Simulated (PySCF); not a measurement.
Consider C₃H₉BO (SMILES COB(C)C).

```
atom    x (Å)    y (Å)    z (Å)
   C   1.9594   0.3646  -0.5825
   O   1.0779  -0.4521   0.1398
   B  -0.2699  -0.2655   0.1624
   C  -0.9435   0.9055  -0.6608
   C  -1.1056  -1.2778   1.0295
   H   2.9477  -0.1180  -0.5961
   H   1.6321   0.5142  -1.6249
   H   2.0668   1.3564  -0.1106
   H  -0.4829   1.8820  -0.4337
   H  -2.0250   0.9875  -0.4837
   H  -0.7956   0.7462  -1.7440
   H  -0.4836  -2.0238   1.5438
   H  -1.8368  -1.8058   0.3925
   H  -1.7062  -0.7361   1.7807
```

Geometry: PBE0-D3(BJ)/def2-SVP.

All numbers below come from PySCF, PBE0/pcSseg-1, SCF density, gas phase, non-relativistic.

Question: Predict the electron density and electron localisation function between the atoms.

Answer: B–O (1.36 Å): ρ is about 2.1 e/Å³ halfway; the ELF peaks at about 0.90 between the atoms; a short, strongly polar bond.
C–O (1.40 Å): the density is about 2.1 e/Å³ at the midpoint, with its minimum of 1.8 e/Å³ about 0.5 Å from C; the ELF peaks at about 0.90 between the atoms: a shared but strongly polarised pair.
C–B (1.57 Å): ρ is about 1.4 e/Å³ halfway; the ELF peaks at about 1 between the atoms; a covalent bond.
C–H (1.10 Å): ρ is about 1.9 e/Å³ halfway; the ELF climbs to about 1 towards the hydrogen, as it does in any bond to H: a covalent bond by its length.

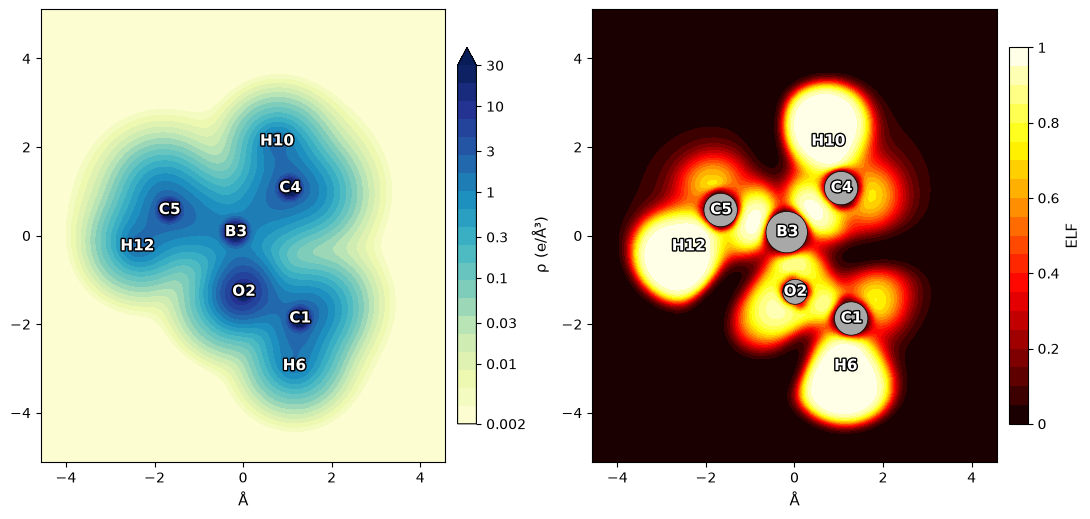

Computed electron density and electron localisation function on the plane of atoms C1, O2 and B3, in this order. Grey discs cover the atomic cores in the ELF map. 

Run time: the PBE0/pcSseg-1 NMR shielding run behind this (14 atoms in its input) needed 14 s of wall time on one thread of Arm Neoverse V1, with a peak memory of 0.63 GiB. The host was shared, so the time is rough.
